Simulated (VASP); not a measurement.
# How precision settings and SCF threshold change a VASP run on PbS (Galena)

How sensitive are energy, pressure and forces of PbS (Galena) to the precision settings and SCF threshold? The series runs use LDA. The precision settings tried: PREC = Low; PREC = Medium; PREC = Normal; PREC = Single; PREC = Accurate; LREAL = Auto; ADDGRID = .TRUE.; LASPH = .TRUE.. The SCF threshold tried: EDIFF = 0.01; EDIFF = 0.001; EDIFF = 1E-04; EDIFF = 1E-05; EDIFF = 1E-06; EDIFF = 1E-08. The atoms of the start are displaced at random from the sites of a Fm-3m cell.

Calculated with VASP 6.6.1; LDA; plane waves and PAW (Pb_d, S).

The database entry behind the starting cell differs from later determinations by our own check (about 0.1 % short), so it need not match the best structure at ambient conditions.

**1. Starting point**

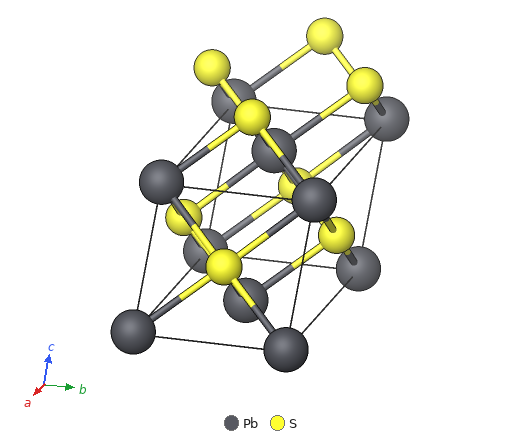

The starting structure, seen slightly off an axis (lead dark grey, sulfur yellow). 1×1×2 cells are drawn. This picture shows the conventional cell, with its axes. Some periodic images of atoms are drawn too.

**2. Precision settings: PREC = Low**

PREC sets the FFT grids, and LREAL, ADDGRID and LASPH trade speed for accuracy. LDA, the lowest rung, knows the local density alone.

Contents of INCAR:

```
SYSTEM = PbS
PREC = Low
ENCUT = 400
EDIFF = 1E-06
NELM = 100
ISMEAR = -1
SIGMA = 0.05
LREAL = .FALSE.
ALGO = Normal
GGA = CA
NBANDS = 16
LORBIT = 11
LWAVE = .FALSE.
LCHARG = .FALSE.
KPAR = 2
ISIF = 2
```

Contents of POSCAR:

```
PbS
1.0
    0.0000000000      2.9657500000      2.9657500000
    2.9657500000      0.0000000000      2.9657500000
    2.9657500000      2.9657500000      0.0000000000
Pb S
1 1
Direct
   -0.0115120000      0.0138610000     -0.0022760000
    0.4938690000      0.5052960000      0.4970370000
```

Contents of KPOINTS:

```
Automatic mesh
0
Gamma
7 7 7
0 0 0
```

Potentials, in the order of the species: Pb_d and S (PBE family, release 64).

On the command line:

```bash
$ mpirun -np 2 vasp_std
```

The program printed:

```text
[banner, memory and clock lines left out]
running    2 mpi-ranks, on    1 nodes
 distrk:  each k-point on    1 cores,    2 groups
 distr:  one band on    1 cores,    1 groups

 POSCAR found type information on POSCAR PbS
 POSCAR found :  2 types and       2 ions
|                                                                             |
|               ----> ADVICE to this user running VASP <----                  |
|                                                                             |
|     You enforced a specific xc type in the INCAR file but a different       |
|     [... a line on the potential file left out ...]
|     I HOPE YOU KNOW WHAT YOU ARE DOING!                                     |
|                                                                             |

 LDA part: xc-table for (Slater(with rela. corr.)+CA(PZ))
 , standard interpolation
 POSCAR, INCAR and KPOINTS ok, starting setup
 FFT: planning ... GRIDC
 FFT: planning ... GRID_SOFT
 FFT: planning ... GRID
 WAVECAR not read
 entering main loop
       N       E                     dE             d eps       ncg     rms          rms(c)
DAV:   1     0.140924487104E+03    0.14092E+03   -0.84012E+03  5544   0.108E+03
DAV:   2    -0.754564511185E+00   -0.14168E+03   -0.13742E+03  6200   0.297E+02
DAV:   3    -0.102704880252E+02   -0.95159E+01   -0.94694E+01  7088   0.817E+01
DAV:   4    -0.104720329768E+02   -0.20154E+00   -0.20149E+00  7064   0.144E+01
DAV:   5    -0.104804837350E+02   -0.84508E-02   -0.84505E-02  8104   0.251E+00    0.406E+00
DAV:   6    -0.100440390641E+02    0.43644E+00   -0.14021E+00  9008   0.996E+00    0.254E+00
DAV:   7    -0.100399963725E+02    0.40427E-02   -0.10407E-01  6952   0.196E+00    0.141E+00
DAV:   8    -0.100376040418E+02    0.23923E-02   -0.10174E-02  7176   0.844E-01    0.162E-01
DAV:   9    -0.100372733731E+02    0.33067E-03   -0.20183E-03  8704   0.297E-01    0.605E-02
DAV:  10    -0.100372999964E+02   -0.26623E-04   -0.12964E-04  7320   0.119E-01    0.140E-02
DAV:  11    -0.100373003746E+02   -0.37822E-06   -0.57410E-06  7768   0.208E-02
   1 F= -.10037300E+02 E0= -.10037297E+02  d E =-.719411E-05
```

Wall time 9.4 s (2 MPI ranks of Intel Xeon 6975P-C (Granite Rapids), shared host); peak memory 0.34 GiB; 16 s of CPU time.

The logs omit lines about the potential files and the build; timing stands in the text.

From OUTCAR (step 2):

```text
ion  position               nearest neighbor table
   1  0.988  0.014  0.998-   2 2.94   2 2.95   2 2.96   2 2.98   2 2.98   2 2.99
   2  0.494  0.505  0.497-   1 2.94   1 2.95   1 2.96   1 2.98   1 2.98   1 2.99

  LATTYP: Found a face centered cubic cell.
 ALAT       =     5.9315000000

 Subroutine GETGRP returns: Found  1 space group operations
 (whereof  1 operations were pure point group operations)

The static configuration has the point symmetry C_1 .

 Found    172 irreducible k-points:

   k-points           NKPTS =    172   k-points in BZ     NKDIM =    172   number of bands    NBANDS=     16

   dimension x,y,z NGX =    24 NGY =   24 NGZ =   24
   dimension x,y,z NGXF=    24 NGYF=   24 NGZF=   24

   ENCUT  =  400.0 eV  29.40 Ry    5.42 a.u.   6.84  6.84  6.84*2*pi/ulx,y,z

   NELECT =      20.0000    total number of electrons

 k-points in reciprocal lattice and weights: Automatic mesh
   0.00000000  0.00000000  0.00000000       0.003
   0.14285714  0.00000000  0.00000000       0.006
   0.00000000  0.14285714  0.00000000       0.006
   0.00000000  0.00000000  0.14285714       0.006
   0.14285714  0.14285714  0.14285714       0.006
   0.28571429  0.00000000  0.00000000       0.006
   0.00000000  0.28571429  0.00000000       0.006
   0.00000000  0.00000000  0.28571429       0.006
   0.28571429  0.28571429  0.28571429       0.006
[...]
0.28571429  0.42857143 -0.28571429       0.006
   0.42857143 -0.28571429  0.14285714       0.006

 average (electrostatic) potential at core
       1 -91.4798       2 -85.5380

 E-fermi :   5.6838

 k-point     1 :       0.0000    0.0000    0.0000
  band No.  band energies     occupation
    ...
      6      -8.0384      2.00000
      7      -0.5461      2.00000
      8       3.3753      2.00000
      9       3.3771      2.00000
     10       3.3783      2.00000
     11      10.6025      0.00000
     12      10.6063      0.00000
     13      10.6133      0.00000
     14      12.2091      0.00000
     15      12.2154      0.00000
    ...

 k-point     2 :       0.1429    0.0000    0.0000
  band No.  band energies     occupation
    ...
      6      -7.8607      2.00000
      7      -1.1205      2.00000
      8       3.4315      2.00000
      9       3.4341      2.00000
     10       3.7941      2.00000
     11       9.1472      0.00000
     12       9.6724      0.00000
     13       9.6766      0.00000
     14      12.0923      0.00000
     15      12.6756      0.00000
    ...

 k-point     3 :       0.0000    0.1429    0.0000
  band No.  band energies     occupation
    ...
      6      -7.8608      2.00000
      7      -1.1200      2.00000
      8       3.4314      2.00000
      9       3.4332      2.00000
     10       3.7948      2.00000
     11       9.1470      0.00000
     12       9.6715      0.00000
     13       9.6758      0.00000
     14      12.0948      0.00000
     15      12.6763      0.00000
    ...

  Total       -0.8020100     -0.8102990     -0.8084565     -0.0072679     -0.0008043      0.0026415
  in kB      -24.6295649    -24.8841190    -24.8275371     -0.2231948     -0.0246996      0.0811209
  external PRESSURE =     -24.7804070 kB  Pullay stress =       0.0000000 kB

  energy-cutoff  :      400.00
  volume of cell :       52.17
      direct lattice vectors                 reciprocal lattice vectors
     0.000000000  2.965750000  2.965750000    -0.168591419  0.168591419  0.168591419
     2.965750000  0.000000000  2.965750000     0.168591419 -0.168591419  0.168591419
     2.965750000  2.965750000  0.000000000     0.168591419  0.168591419 -0.168591419

 POSITION                                       TOTAL-FORCE (eV/Angst)
 -----------------------------------------------------------------------------------
      3.00011      5.89061      2.97272        -0.006447      0.002570     -0.002562
      2.97267      2.93878      2.96327         0.006447     -0.002570      0.002562
 -----------------------------------------------------------------------------------
    total drift:                               -0.003790      0.006863     -0.000570

  FREE ENERGIE OF THE ION-ELECTRON SYSTEM (eV)
  ---------------------------------------------------
  free  energy   TOTEN  =       -10.0373003746 eV

  energy  without entropy=      -10.0372931805  energy(sigma->0) =      -10.03729678

 total charge
# of ion       s       p       d       tot
------------------------------------------
    1        1.468   0.524   9.844  11.836
    2        1.344   2.293   0.000   3.637
--------------------------------------------------
tot          2.812   2.817   9.844  15.473

[... 3 further parts left out ...]
```

The gap is read on the k-mesh alone, so it is an upper bound where the band edges lie off the mesh. Spin-orbit coupling is off here; with elements this heavy it splits and shifts levels by tenths of an eV or more. The PAW data sets were made with PBE, though LDA sets exist; this is a small mismatch.

Numbers from this step:

* SCF cycles: 11
* electrons: 20
* bands: 16
* irreducible k-points: 172
* symmetry operations: 1
* free energy (TOTEN): -10.04 eV
* Fermi energy: 5.684 eV
* pressure: -2.478 GPa
* metallic: no
* valence top at k: 0, 0, 0.4286
* conduction bottom at k: 0, 0, 0.4286
* least direct gap at k: 0, 0, 0.4286
* gap on the k-mesh: 0.8755 eV
* least direct gap on the k-mesh: 0.8755 eV

The series starts at -5.0186 eV an atom and -2.48 GPa, after 11 cycles in 9.4 s.

**3. Precision settings: PREC = Medium**

INCAR, as its differences from that of step 2:

```diff
@@ -1,3 +1,3 @@
 SYSTEM = PbS
-PREC = Low
+PREC = Medium
 ENCUT = 400
```

POSCAR is that of step 2.

KPOINTS is that of step 2.

On the command line:

```bash
$ mpirun -np 2 vasp_std
```

The program printed:

```text
[banner, memory and clock lines left out]
running    2 mpi-ranks, on    1 nodes
[...]
[... a notice as in an earlier step ...]

 LDA part: xc-table for (Slater(with rela. corr.)+CA(PZ))
 , standard interpolation
 POSCAR, INCAR and KPOINTS ok, starting setup
[...]
entering main loop
       N       E                     dE             d eps       ncg     rms          rms(c)
DAV:   1     0.140924910534E+03    0.14092E+03   -0.84012E+03  5544   0.108E+03
DAV:   2    -0.754076466054E+00   -0.14168E+03   -0.13742E+03  6200   0.297E+02
DAV:   3    -0.102699738410E+02   -0.95159E+01   -0.94694E+01  7088   0.817E+01
DAV:   4    -0.104715177890E+02   -0.20154E+00   -0.20149E+00  7064   0.144E+01
[...]
DAV:   9    -0.100367692089E+02    0.33064E-03   -0.20183E-03  8704   0.297E-01    0.605E-02
DAV:  10    -0.100367958293E+02   -0.26620E-04   -0.12965E-04  7320   0.119E-01    0.140E-02
DAV:  11    -0.100367962067E+02   -0.37744E-06   -0.57431E-06  7768   0.208E-02
   1 F= -.10036796E+02 E0= -.10036793E+02  d E =-.719332E-05
```

The job ended after 9.8 s (2 MPI ranks; peak memory 0.35 GiB).

OUTCAR, selected parts (step 3):

```text
  Total       -0.7981756     -0.8054785     -0.8090947      0.0014919     -0.0000472      0.0008568
  in kB      -24.5118116    -24.7360818    -24.8471355      0.0458149     -0.0014499      0.0263114
  external PRESSURE =     -24.6983430 kB  Pullay stress =       0.0000000 kB

 POSITION                                       TOTAL-FORCE (eV/Angst)
 -----------------------------------------------------------------------------------
      3.00011      5.89061      2.97272        -0.005912      0.003607     -0.001436
      2.97267      2.93878      2.96327         0.005912     -0.003607      0.001436
 -----------------------------------------------------------------------------------
    total drift:                               -0.000727      0.002715      0.000840

  FREE ENERGIE OF THE ION-ELECTRON SYSTEM (eV)
  ---------------------------------------------------
  free  energy   TOTEN  =       -10.0367962067 eV

  energy  without entropy=      -10.0367890134  energy(sigma->0) =      -10.03679261

[... 2 parts as in an earlier step ...]

[... 1 further part left out ...]
[key lines of the parts left out:]
E-fermi :   5.6838
```

Against the first of the series the energy moves by +0.25 meV an atom and the pressure by +0.01 GPa, after 11 cycles in 9.8 s.

**4. Precision settings: PREC = Normal**

INCAR, as its differences from that of step 3:

```diff
@@ -1,3 +1,3 @@
 SYSTEM = PbS
-PREC = Medium
+PREC = Normal
 ENCUT = 400
```

POSCAR is that of step 3.

KPOINTS is that of step 3.

On the command line:

```bash
$ mpirun -np 2 vasp_std
```

The program printed:

```text
[... set-up lines as in an earlier step ...]
 entering main loop
       N       E                     dE             d eps       ncg     rms          rms(c)
DAV:   1     0.140924962687E+03    0.14092E+03   -0.84012E+03  5544   0.108E+03
DAV:   2    -0.754004586471E+00   -0.14168E+03   -0.13742E+03  6200   0.297E+02
DAV:   3    -0.102698966501E+02   -0.95159E+01   -0.94694E+01  7088   0.817E+01
DAV:   4    -0.104714404593E+02   -0.20154E+00   -0.20149E+00  7064   0.144E+01
[...]
DAV:   9    -0.100366879660E+02    0.33064E-03   -0.20182E-03  8704   0.297E-01    0.605E-02
DAV:  10    -0.100367145856E+02   -0.26620E-04   -0.12965E-04  7320   0.119E-01    0.140E-02
DAV:  11    -0.100367149632E+02   -0.37754E-06   -0.57433E-06  7768   0.208E-02
   1 F= -.10036715E+02 E0= -.10036711E+02  d E =-.719327E-05
```

The job ended after 10 s (2 MPI ranks; peak memory 0.38 GiB).

From OUTCAR (step 4):

```text
  Total       -0.8016456     -0.8085977     -0.8098401     -0.0019475     -0.0005217      0.0010069
  in kB      -24.6183746    -24.8318713    -24.8700259     -0.0598085     -0.0160203      0.0309223
  external PRESSURE =     -24.7734239 kB  Pullay stress =       0.0000000 kB

 POSITION                                       TOTAL-FORCE (eV/Angst)
 -----------------------------------------------------------------------------------
      3.00011      5.89061      2.97272        -0.005286      0.002709     -0.001800
      2.97267      2.93878      2.96327         0.005286     -0.002709      0.001800
 -----------------------------------------------------------------------------------
    total drift:                                0.000201      0.000291      0.000150

  FREE ENERGIE OF THE ION-ELECTRON SYSTEM (eV)
  ---------------------------------------------------
  free  energy   TOTEN  =       -10.0367149632 eV

  energy  without entropy=      -10.0367077699  energy(sigma->0) =      -10.03671137

[... 2 parts as in an earlier step ...]

[... 1 further part left out ...]
[key lines of the parts left out:]
E-fermi :   5.6838
```

Against the first of the series the energy moves by +0.29 meV an atom while the pressure stays within 0.01 GPa, after 11 cycles in 10 s.

**5. Precision settings: PREC = Single**

INCAR, as its differences from that of step 4:

```diff
@@ -1,3 +1,3 @@
 SYSTEM = PbS
-PREC = Normal
+PREC = Single
 ENCUT = 400
```

POSCAR is that of step 4.

KPOINTS is that of step 4.

On the command line:

```bash
$ mpirun -np 2 vasp_std
```

The program printed:

```text
[... set-up lines as in an earlier step ...]
 entering main loop
       N       E                     dE             d eps       ncg     rms          rms(c)
DAV:   1     0.140924882806E+03    0.14092E+03   -0.84012E+03  5544   0.108E+03
DAV:   2    -0.754078896290E+00   -0.14168E+03   -0.13742E+03  6200   0.297E+02
DAV:   3    -0.102699735998E+02   -0.95159E+01   -0.94694E+01  7088   0.817E+01
DAV:   4    -0.104715179119E+02   -0.20154E+00   -0.20149E+00  7064   0.144E+01
[...]
DAV:   9    -0.100367693736E+02    0.33064E-03   -0.20183E-03  8704   0.297E-01    0.605E-02
DAV:  10    -0.100367959939E+02   -0.26620E-04   -0.12965E-04  7320   0.119E-01    0.140E-02
DAV:  11    -0.100367963713E+02   -0.37737E-06   -0.57431E-06  7768   0.208E-02
   1 F= -.10036796E+02 E0= -.10036793E+02  d E =-.719332E-05
```

Elapsed: 17 s, on 2 MPI ranks; peak memory 0.34 GiB.

OUTCAR, selected parts (step 5):

```text
  Total       -0.7981837     -0.8054866     -0.8091028      0.0014882     -0.0000509      0.0008531
  in kB      -24.5120601    -24.7363305    -24.8473839      0.0457021     -0.0015623      0.0261992
  external PRESSURE =     -24.6985915 kB  Pullay stress =       0.0000000 kB

  FREE ENERGIE OF THE ION-ELECTRON SYSTEM (eV)
  ---------------------------------------------------
  free  energy   TOTEN  =       -10.0367963713 eV

  energy  without entropy=      -10.0367891780  energy(sigma->0) =      -10.03679277

[... 3 parts as in an earlier step ...]

[... 1 further part left out ...]
[key lines of the parts left out:]
E-fermi :   5.6838
```

Against the first of the series the energy moves by +0.25 meV an atom and the pressure by +0.01 GPa, after 11 cycles in 17 s.

**6. Precision settings: PREC = Accurate**

INCAR, as its differences from that of step 5:

```diff
@@ -1,3 +1,3 @@
 SYSTEM = PbS
-PREC = Single
+PREC = Accurate
 ENCUT = 400
```

POSCAR is that of step 5.

KPOINTS is that of step 5.

On the command line:

```bash
$ mpirun -np 2 vasp_std
```

The program printed:

```text
[... set-up lines as in an earlier step ...]
 entering main loop
       N       E                     dE             d eps       ncg     rms          rms(c)
DAV:   1     0.140924943266E+03    0.14092E+03   -0.84012E+03  5544   0.108E+03
DAV:   2    -0.753998955567E+00   -0.14168E+03   -0.13742E+03  6200   0.297E+02
DAV:   3    -0.102698882925E+02   -0.95159E+01   -0.94694E+01  7088   0.817E+01
DAV:   4    -0.104714324539E+02   -0.20154E+00   -0.20149E+00  7064   0.144E+01
[...]
DAV:   9    -0.100366799494E+02    0.33064E-03   -0.20183E-03  8704   0.297E-01    0.605E-02
DAV:  10    -0.100367065689E+02   -0.26620E-04   -0.12965E-04  7320   0.119E-01    0.140E-02
DAV:  11    -0.100367069470E+02   -0.37808E-06   -0.57433E-06  7768   0.208E-02
   1 F= -.10036707E+02 E0= -.10036703E+02  d E =-.719326E-05
```

It took 18 s on 2 MPI ranks; peak memory 0.4 GiB; 31 s of CPU time.

Parts of OUTCAR (step 6):

```text
  Total       -0.8014843     -0.8085256     -0.8099116     -0.0016919     -0.0005156      0.0010060
  in kB      -24.6134221    -24.8296599    -24.8722220     -0.0519573     -0.0158346      0.0308932
  external PRESSURE =     -24.7717680 kB  Pullay stress =       0.0000000 kB

 POSITION                                       TOTAL-FORCE (eV/Angst)
 -----------------------------------------------------------------------------------
      3.00011      5.89061      2.97272        -0.005656      0.002772     -0.001776
      2.97267      2.93878      2.96327         0.005656     -0.002772      0.001776
 -----------------------------------------------------------------------------------
    total drift:                               -0.000324      0.000332      0.000114

  FREE ENERGIE OF THE ION-ELECTRON SYSTEM (eV)
  ---------------------------------------------------
  free  energy   TOTEN  =       -10.0367069470 eV

  energy  without entropy=      -10.0366997537  energy(sigma->0) =      -10.03670335

[... 2 parts as in an earlier step ...]

[... 1 further part left out ...]
[key lines of the parts left out:]
E-fermi :   5.6838
```

Against the first of the series the energy moves by +0.30 meV an atom while the pressure stays within 0.01 GPa, after 11 cycles in 18 s.

(Part 1 of 3 ends here.)

[Lines on the potential files, build, host, timing and source positions are cut from VASP's logs without a mark.]

[Logs are printed without paths, hosts, clocks, repeated set-up lines and the standing remarks that a program may print on its own settings, such as how far it seeks lower states.]

[Hosts, paths, dates, database ids (printed as entryN), source tags and the programs' standing remarks are cut or masked in the printed files.]

[A measured line is paired with the nearest computed mode of its activity, which favours agreement.]

[In band tables of VASP the shares of atoms and orbitals are scaled to a sum of 1 inside the atoms' spheres.]
